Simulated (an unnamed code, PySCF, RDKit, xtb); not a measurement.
# C4H9Ag: a search for the lowest isomer, part 2 of 2

Task: start from the formula C4H9Ag, draw up candidate structures, narrow them down in stages, and characterise the one that lies lowest at 298.15 K.

xtb, the unnamed code and PySCF; isolated molecules. Earlier steps stand in the parts before.

### 11 c028a at CCSD(T)/def2-SVP

Input file input.yaml:

```yaml
crystal:
  periodic: [false, false, false]
  atoms:
    - symbol: C
      position_ang: [0.152496, -0.074150, -1.476050]
    - symbol: C
      position_ang: [-0.739518, 0.789653, -0.595827]
    - symbol: C
      position_ang: [-2.186156, 0.290484, -0.671783]
    - symbol: C
      position_ang: [-0.270011, 0.836416, 0.853205]
    - symbol: Ag
      position_ang: [2.178772, 0.499402, -1.542976]
    - symbol: H
      position_ang: [-0.179450, -0.067214, -2.525979]
    - symbol: H
      position_ang: [0.166291, -1.120917, -1.127346]
    - symbol: H
      position_ang: [-0.726845, 1.821838, -0.990018]
    - symbol: H
      position_ang: [-2.862710, 0.926611, -0.077770]
    - symbol: H
      position_ang: [-2.263883, -0.738255, -0.281845]
    - symbol: H
      position_ang: [-2.554381, 0.282198, -1.709171]
    - symbol: H
      position_ang: [-0.944917, 1.441614, 1.479077]
    - symbol: H
      position_ang: [0.742990, 1.263903, 0.928494]
    - symbol: H
      position_ang: [-0.233561, -0.178044, 1.284922]
basis:
  gaussian: {orbitals: def2-SVP}
correlation: {method: ccsd_t, frozen_orbitals: {C: 1, Ag: 0, H: 0}}
```

On the command line:

```sh
dft run input.yaml --threads 2 --pin off --max-ram 4350MiB --events-out events.jsonl --progress --plain --runs-dir runs
```

The program printed (excerpt; [...] marks lines left out):

```text
Warning: RAYON_NUM_THREADS=2 ignored (pool sized by the plan → 2); use --threads N
Functional definition: HF
  name "HF"
[...]
1384 factors; integrals over basis functions are off by at most 1.4e-3 eV
[...]
mean field -8235.27488670 eV, -302.6407700164 hartree, gradient 3.6e-6 eV, S^2 0.000000; 0 other end points of the search recorded, 0 dependent functions left out
4 core orbitals not correlated: weight in the atoms' cores, before any rotation towards them, 1.000 or more for the frozen orbitals, at most 0.000 for the correlated occupied ones
reference -8235.27488670 eV, -302.6407700164 hartree; 22, 22 occupied and 106, 106 virtual orbitals, 1384 factors
second order -25.66502175 eV of doubles, -0.00000000 eV of singles
cycle   1  -25.81737539 eV  change   -1.5e-1 eV  update   1.4e-1
[...]
cycle  11  -26.64445171 eV  change    3.6e-6 eV  update   3.3e-5
perturbative correction -0.87294511 eV, -0.0320801412 hartree
Total energy: -8262.79228353 eV, -303.6520156978 hartree
```

Wall time 77 s (2 threads of Intel Xeon at 2.50GHz (Skylake/Cascade Lake), shared host); peak memory 1.2 GiB.

### 12 Free energies and the winner

Energies in kcal/mol from c288a; G adds the thermal terms to the CCSD(T)/def2-SVP + MP2/def2-TZVPP - MP2/def2-SVP energy. The columns left of the relaxed level are at the tight-binding geometries.

```
label          SMILES     spin  GFN2-xTB  HF/STO-3G  r2SCAN-D4/def2-SVP  PBE0-D3(BJ)/def2-SVP  HF/def2-SVP  MP2/def2-SVP  CCSD(T)/def2-SVP + MP2/def2-TZVPP - MP2/def2-SVP    G  share at equilibrium     T1
c288a  CC(C)[CH2][Ag]  singlet       0.0        0.0                 0.0                   0.0          0.0           0.0                                               0.0  0.0                81.5 %  0.020
c028a  CC(C)[CH2][Ag]  singlet       1.2       -1.0                 1.0                   1.5          0.7           1.4                                               1.3  0.9                16.6 %  0.020
c718a    CCC[CH2][Ag]  singlet       2.9       -0.5                 2.3                   2.1          0.7           3.3                                               3.0  2.6                 1.0 %  0.020
c718d    CCC[CH2][Ag]  singlet       3.2        0.5                 2.3                   2.0          1.5           3.0                                               2.8  2.7                 0.9 %  0.020
```

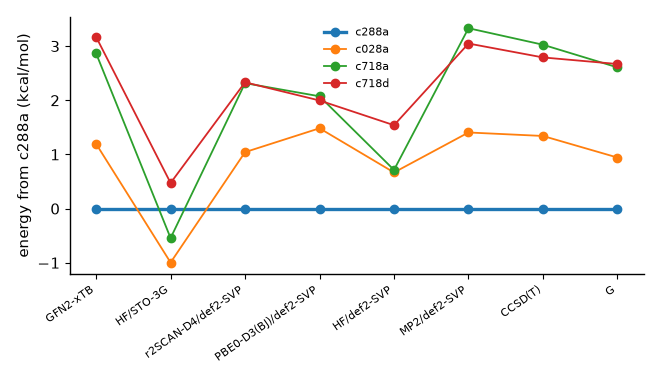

The finalists at each level, measured from c288a.

Lowest found: c288a, `CC(C)[CH2][Ag]`, a singlet of point group Cs. Bond lengths: C1–C2 1.523 Å, C2–C3 1.523 Å, C2–C4 1.517 Å, C4–Ag5 2.114 Å, C1–H6 1.105 Å, C1–H7 1.102 Å, C1–H8 1.101 Å, C2–H9 1.111 Å, C3–H10 1.105 Å, C3–H11 1.102 Å, C3–H12 1.101 Å, C4–H13 1.101 Å, C4–H14 1.101 Å. Some angles: C1–C2–C3 111.1°, C1–C2–C4 112.6°, C3–C2–C4 112.6°, C2–C4–Ag5 113.7°, C1–C2–H9 106.9°, C3–C2–H9 106.9°, C4–C2–H9 106.2°, C2–C1–H6 110.2°, C2–C1–H7 111.6°, C2–C1–H8 111.5°.

```xyz
14

C    -1.5090    0.1999   -1.6409
C    -0.9703    0.7437   -0.3240
C    -1.0228   -0.3148    0.7700
C     0.4065    1.3646   -0.4691
Ag    1.8989   -0.0090   -1.0643
H    -0.8884   -0.6461   -1.9863
H    -2.5451   -0.1595   -1.5372
H    -1.4924    0.9666   -2.4311
H    -1.6503    1.5653   -0.0115
H    -0.3872   -1.1762    0.4977
H    -2.0483   -0.6857    0.9260
H    -0.6537    0.0783    1.7300
H     0.7728    1.7872    0.4794
H     0.4265    2.1542   -1.2363
```

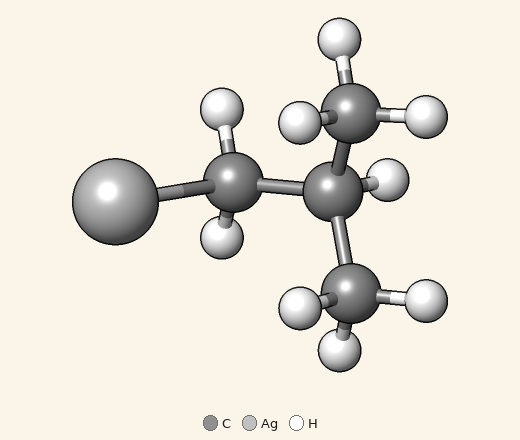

The lowest structure found, seen from a chosen angle (carbon grey, silver light grey, hydrogen white).

### 13 Density, orbitals and dipole (PBE0/def2-SVPD)

Input file input.yaml:

```yaml
crystal:
  periodic: [false, false, false]
  atoms:
    - symbol: C
      position_ang: [-1.508961, 0.199882, -1.640916]
    - symbol: C
      position_ang: [-0.970321, 0.743704, -0.324013]
    - symbol: C
      position_ang: [-1.022785, -0.314834, 0.769988]
    - symbol: C
      position_ang: [0.406465, 1.364559, -0.469098]
    - symbol: Ag
      position_ang: [1.898944, -0.009042, -1.064337]
    - symbol: H
      position_ang: [-0.888361, -0.646091, -1.986301]
    - symbol: H
      position_ang: [-2.545128, -0.159516, -1.537245]
    - symbol: H
      position_ang: [-1.492439, 0.966559, -2.431099]
    - symbol: H
      position_ang: [-1.650319, 1.565329, -0.011458]
    - symbol: H
      position_ang: [-0.387226, -1.176246, 0.497720]
    - symbol: H
      position_ang: [-2.048304, -0.685681, 0.925999]
    - symbol: H
      position_ang: [-0.653677, 0.078283, 1.730028]
    - symbol: H
      position_ang: [0.772832, 1.787216, 0.479440]
    - symbol: H
      position_ang: [0.426508, 2.154235, -1.236292]
basis:
  gaussian:
    orbitals: def2-SVPD
magnetization:
  spin_polarized: false
  initial_magnetization: 0
hamiltonian:
  xc: pbe0
output: {forces: true, orbitals: {seedname: orbitals}}
```

On the command line:

```sh
dft run input.yaml --threads 2 --pin off --max-ram 4350MiB --events-out events.jsonl --progress --plain --runs-dir runs
```

The program printed (excerpt; [...] marks lines left out):

```text
Warning: RAYON_NUM_THREADS=2 ignored (pool sized by the plan → 2); use --threads N
[... 2 set-up lines as earlier in the session ...]
[...]
1604 factors; their error is unknown
[...]
mean field -8285.08019561 eV, -304.4710813595 hartree, gradient 1.9e-5 eV, S^2 0.000000; 0 other end points of the search recorded, 0 dependent functions left out
[...]
reference -8285.08023775 eV, -304.4710829083 hartree; 26, 26 occupied and 160, 160 virtual orbitals, 1604 factors
[...]
Atom 9 at    -0.387226    -1.176246     0.497720 Å, force    -0.035546     0.044572     0.013555 eV/Å
Atom 10 at    -2.048304    -0.685681     0.925999 Å, force     0.040565     0.021622    -0.010925 eV/Å
Atom 11 at    -0.653677     0.078283     1.730028 Å, force    -0.015042    -0.012532    -0.046028 eV/Å
Atom 12 at     0.772832     1.787216     0.479440 Å, force    -0.021153    -0.016254    -0.029186 eV/Å
Atom 13 at     0.426508     2.154235    -1.236292 Å, force    -0.010061    -0.027904     0.025828 eV/Å
Dipole moment:     0.235595    -0.168973    -0.083787 e Å
```

Run time: 14 s. Hardware: 2 threads of Intel Xeon at 2.50GHz (Skylake/Cascade Lake), shared host.

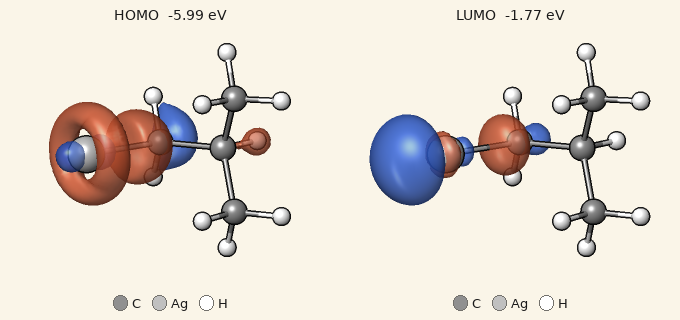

Frontier orbitals of this run, surfaces at ±0.2 Å^-3/2.

### 14 Frequencies after a tight-binding relaxation (GFN2-xTB)

Input file start.xyz:

```xyz
14
c288a
C     -1.508961     0.199882    -1.640916
C     -0.970321     0.743704    -0.324013
C     -1.022785    -0.314834     0.769988
C      0.406465     1.364559    -0.469098
Ag     1.898944    -0.009042    -1.064337
H     -0.888361    -0.646091    -1.986301
H     -2.545128    -0.159516    -1.537245
H     -1.492439     0.966559    -2.431099
H     -1.650319     1.565329    -0.011458
H     -0.387226    -1.176246     0.497720
H     -2.048304    -0.685681     0.925999
H     -0.653677     0.078283     1.730028
H      0.772832     1.787216     0.479440
H      0.426508     2.154235    -1.236292
```

On the command line:

```sh
xtb start.xyz --gfn 2 --ohess tight
```

The program printed (excerpt; [...] marks lines left out):

```text
[...]
         ::                     SUMMARY                     ::
         :::::::::::::::::::::::::::::::::::::::::::::::::::::
         :: total energy             -17.012402537746 Eh    ::
         :: gradient norm              0.000097695972 Eh/a0 ::
         :: HOMO-LUMO gap              3.962484045660 eV    ::
         ::.................................................::
         :: SCC energy               -17.204884200079 Eh    ::
         :: -> isotropic ES            0.005475234959 Eh    ::
         :: -> anisotropic ES          0.005299831755 Eh    ::
         :: -> anisotropic XC         -0.007141411445 Eh    ::
         :: -> dispersion             -0.008852066235 Eh    ::
         :: repulsion energy           0.192481662333 Eh    ::
         :: add. restraining           0.000000000000 Eh    ::
         :: total charge              -0.000000000000 e     ::
         :::::::::::::::::::::::::::::::::::::::::::::::::::::
[...]
          | TOTAL ENERGY              -17.012402537747 Eh   |
          | TOTAL ENTHALPY            -16.886346685651 Eh   |
          | TOTAL FREE ENERGY         -16.926875688432 Eh   |
          | GRADIENT NORM               0.000097687135 Eh/α |
[...]
```

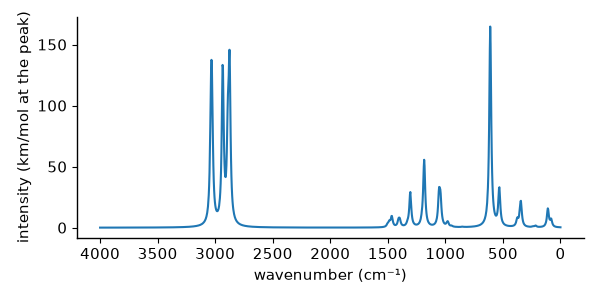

Harmonic infrared spectrum, unscaled, lines broadened by 10 cm⁻¹.

### 15 Electronic excitations (TD-B3LYP/def2-SVPD)

An in-house driver calls PySCF's response routines at TD-B3LYP/def2-SVPD; it has no typed input.

The program printed:

```text
coarse grid: 51176 points
cycle   1  E = -303.1036437299  dE = -1.074e+01  |g| = 2.196e+00  |ddm| = 1.171e+01
cycle   2  E = -266.4218340251  dE =  3.668e+01  |g| = 6.678e+00  |ddm| = 1.307e+02
cycle   3  E = -304.2729523869  dE = -3.785e+01  |g| = 1.072e+00  |ddm| = 1.306e+02
cycle   4  E = -304.4255421398  dE = -1.526e-01  |g| = 1.088e+00  |ddm| = 4.601e+00
cycle   5  E = -304.7153272191  dE = -2.898e-01  |g| = 2.554e-01  |ddm| = 2.343e+00
cycle   6  E = -304.7277412034  dE = -1.241e-02  |g| = 1.359e-01  |ddm| = 5.983e-01
cycle   7  E = -304.7322460982  dE = -4.505e-03  |g| = 2.650e-02  |ddm| = 2.547e-01
cycle   8  E = -304.7324507651  dE = -2.047e-04  |g| = 8.110e-03  |ddm| = 6.060e-02
cycle   9  E = -304.7324660274  dE = -1.526e-05  |g| = 2.402e-03  |ddm| = 1.774e-02
cycle  10  E = -304.7324671580  dE = -1.131e-06  |g| = 7.677e-04  |ddm| = 6.520e-03
final grid: 107624 points
cycle  11  E = -304.7323595315  dE =  9.604e-08  |g| = 1.226e-03  |ddm| = 1.329e-02
cycle  12  E = -304.7323583028  dE =  1.229e-06  |g| = 2.468e-03  |ddm| = 6.474e-03
cycle  13  E = -304.7323599079  dE = -1.605e-06  |g| = 2.586e-04  |ddm| = 4.525e-03
cycle  14  E = -304.7323599240  dE = -1.604e-08  |g| = 2.636e-05  |ddm| = 4.763e-04
cycle  15  E = -304.7323599241  dE = -1.718e-10  |g| = 6.559e-06  |ddm| = 5.493e-05
converged SCF energy = -304.7323599241

Static polarisability (au): isotropic 90.871, principal 78.565 78.801 115.246

Singlet excitations
state   eV       nm        f      main configurations
  1   3.3344    371.8   0.17170   H->L 0.94
  2   4.9733    249.3   0.00311   H-1->L 0.78, H->L+2 0.10
  3   5.0051    247.7   0.01485   H-2->L 0.64, H->L+1 0.25
  4   5.0465    245.7   0.00024   H-3->L 0.84, H-5->L 0.14
  5   5.0498    245.5   0.00385   H-4->L 0.90
  6   5.3071    233.6   0.20039   H->L+1 0.72, H-2->L 0.24
  7   5.3707    230.9   0.19015   H->L+2 0.81, H-1->L 0.13
  8   5.7840    214.4   0.00844   H->L+3 0.82, H-5->L 0.12

Triplet excitations (Tamm-Dancoff, eV): 2.1912 4.6075 4.6303
```

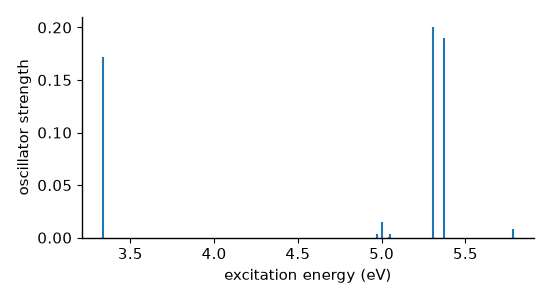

Vertical excitations as sticks.

The roots found:

```csv
excited state,energy (eV),strength
1,3.334,0.1717
2,4.973,0.0031
3,5.005,0.0149
4,5.046,0.0002
5,5.050,0.0039
6,5.307,0.2004
7,5.371,0.1902
8,5.784,0.0084
```

### 16 The cation at the same geometry (PBE0/def2-SVPD)

Input file input.yaml:

```yaml
basis:
  gaussian: {orbitals: def2-SVPD}
crystal:
  periodic: [false, false, false]
  atoms:
    - {symbol: C, position_ang: [-1.508961, 0.199882, -1.640916]}
    - {symbol: C, position_ang: [-0.970321, 0.743704, -0.324013]}
    - {symbol: C, position_ang: [-1.022785, -0.314834, 0.769988]}
    - {symbol: C, position_ang: [0.406465, 1.364559, -0.469098]}
    - {symbol: Ag, position_ang: [1.898944, -0.009042, -1.064337]}
    - {symbol: H, position_ang: [-0.888361, -0.646091, -1.986301]}
    - {symbol: H, position_ang: [-2.545128, -0.159516, -1.537245]}
    - {symbol: H, position_ang: [-1.492439, 0.966559, -2.431099]}
    - {symbol: H, position_ang: [-1.650319, 1.565329, -0.011458]}
    - {symbol: H, position_ang: [-0.387226, -1.176246, 0.497720]}
    - {symbol: H, position_ang: [-2.048304, -0.685681, 0.925999]}
    - {symbol: H, position_ang: [-0.653677, 0.078283, 1.730028]}
    - {symbol: H, position_ang: [0.772832, 1.787216, 0.479440]}
    - {symbol: H, position_ang: [0.426508, 2.154235, -1.236292]}
hamiltonian: {xc: pbe0}
total_charge: 1
magnetization: {spin_polarized: true, initial_magnetization: 1}
```

On the command line:

```sh
dft run input.yaml --threads 2 --pin off --max-ram 4350MiB --events-out events.jsonl --progress --plain --runs-dir runs
```

The program printed (excerpt; [...] marks lines left out):

```text
Warning: RAYON_NUM_THREADS=2 ignored (pool sized by the plan → 2); use --threads N
[... 2 set-up lines as earlier in the session ...]
[...]
1604 factors; their error is unknown
[...]
mean field -8277.16035036 eV, -304.1800324151 hartree, gradient 7.9e-5 eV, S^2 0.757504; 0 other end points of the search recorded, 0 dependent functions left out
reference -8277.16039484 eV, -304.1800340496 hartree; 26, 25 occupied and 160, 161 virtual orbitals, 1604 factors
Total energy: -8277.16039484 eV, -304.1800340496 hartree
```

Run time: 18 s. Hardware: 2 threads of Intel Xeon at 2.50GHz (Skylake/Cascade Lake), shared host; peak memory 0.64 GiB.

Difference from the parent: 7.92 eV.

### 17 The anion at the same geometry (PBE0/def2-SVPD)

Edit input.yaml of step 16 so:

```diff
@@ -1,3 +1 @@
-basis:
-  gaussian: {orbitals: def2-SVPD}
 crystal:
@@ -19,4 +17,12 @@
     - {symbol: H, position_ang: [0.426508, 2.154235, -1.236292]}
-hamiltonian: {xc: pbe0}
-total_charge: 1
-magnetization: {spin_polarized: true, initial_magnetization: 1}
+basis:
+  gaussian:
+    orbitals: def2-SVPD
+total_charge: -1
+magnetization:
+  spin_polarized: true
+  initial_magnetization: 1
+hamiltonian:
+  xc: {name: PBE0}
+scf:
+  lower_state_search: off
```

On the command line:

```sh
dft run input.yaml --threads 2 --pin off --max-ram 4350MiB --events-out events.jsonl --progress --plain --runs-dir runs
```

The program printed (excerpt; [...] marks lines left out):

```text
Warning: RAYON_NUM_THREADS=2 ignored (pool sized by the plan → 2); use --threads N
[... 2 set-up lines as earlier in the session ...]
[...]
1604 factors; their error is unknown
[...]
mean field -8285.34669936 eV, -304.4808751916 hartree, gradient 1.0e-5 eV, S^2 0.754350; 0 other end points of the search recorded, 0 dependent functions left out
reference -8285.34673877 eV, -304.4808766399 hartree; 27, 26 occupied and 159, 160 virtual orbitals, 1604 factors
Total energy: -8285.34673877 eV, -304.4808766399 hartree
Checks for a lower state left out: stability, starts, cluster_reference, orbital_swaps, neighbouring_geometries, increment
```

It took 13 s on 2 threads of Intel Xeon at 2.50GHz (Skylake/Cascade Lake), shared host; peak memory 0.57 GiB.

Parent less the species with the added electron: 0.27 eV.

### 18 The triplet at the same geometry (PBE0/def2-SVPD)

Edit input.yaml of step 17 so:

```diff
@@ -20,9 +20,6 @@
     orbitals: def2-SVPD
-total_charge: -1
 magnetization:
   spin_polarized: true
-  initial_magnetization: 1
+  initial_magnetization: 2
 hamiltonian:
   xc: {name: PBE0}
-scf:
-  lower_state_search: off
```

On the command line:

```sh
dft run input.yaml --threads 2 --pin off --max-ram 4350MiB --events-out events.jsonl --progress --plain --runs-dir runs
```

The program printed (excerpt; [...] marks lines left out):

```text
Warning: RAYON_NUM_THREADS=2 ignored (pool sized by the plan → 2); use --threads N
[... 2 set-up lines as earlier in the session ...]
[...]
1604 factors; their error is unknown
[...]
mean field -8282.79127997 eV, -304.3869652612 hartree, gradient 4.9e-5 eV, S^2 2.005808; 0 other end points of the search recorded, 0 dependent functions left out
reference -8282.79132179 eV, -304.3869667982 hartree; 27, 25 occupied and 159, 161 virtual orbitals, 1604 factors
Total energy: -8282.79132179 eV, -304.3869667982 hartree
```

Run time: 17 s. Hardware: 2 threads of Intel Xeon at 2.50GHz (Skylake/Cascade Lake), shared host; peak memory 0.65 GiB.

It lies 2.29 eV above the singlet.

### 19 Results

The summary covers parts 1 to 2.

```
                                                       quantity                                                                     value
                                         lowest structure found                                               CC(C)[CH2][Ag], singlet, Cs
                                                  next finalist                         CC(C)[CH2][Ag], singlet, 0.9 kcal/mol higher in G
                      share at equilibrium, among the finalists                                                                    81.5 %
                                                         funnel  23 starts, 19 minima at GFN2-xTB, 10 screening runs, 6 relaxed, 4 ranked
harmonic wavenumbers, lowest and highest (PBE0-D3(BJ)/def2-SVP)                                                          87 and 3151 cm⁻¹
                            rotational constants, same geometry                                              0.1833, 0.04702, 0.0446 cm⁻¹
                                 dipole moment (PBE0/def2-SVPD)                                                                    1.45 D
                                   HOMO energy (PBE0/def2-SVPD)                                                                  -5.99 eV
                                   LUMO energy (PBE0/def2-SVPD)                                                                  -1.77 eV
                                 HOMO–LUMO gap (PBE0/def2-SVPD)                                                                   4.21 eV
                         lowest excitation (TD-B3LYP/def2-SVPD)                                                       3.33 eV (f = 0.172)
            lowest triplet excitation, same level, Tamm-Dancoff                                                                   2.19 eV
                                     vertical ionisation energy                                                                   7.92 eV
                                     vertical electron affinity                                                                   0.27 eV
                                  vertical triplet less singlet                                                                  +2.29 eV
```

The lowest structure found is `CC(C)[CH2][Ag]`. The next finalist is drawn with the same bonds. At 0.9 kcal/mol the two aren't resolved. GFN2-xTB, HF/STO-3G, r2SCAN-D4/def2-SVP, PBE0-D3(BJ)/def2-SVP, HF/def2-SVP and MP2/def2-SVP already put its bonding pattern lowest among the structures in one piece. Spin-orbit coupling, which matters for elements this heavy, is left out. 4 minima inside the window were never screened. The search is not exhaustive (a finite list of starts, one conformer a finalist), so a lower isomer can't be ruled out. Patterns outside the rules of the enumeration were met only by chance. The lowest isomer need not be the one that is made and kept in a bottle, which depends on barriers.
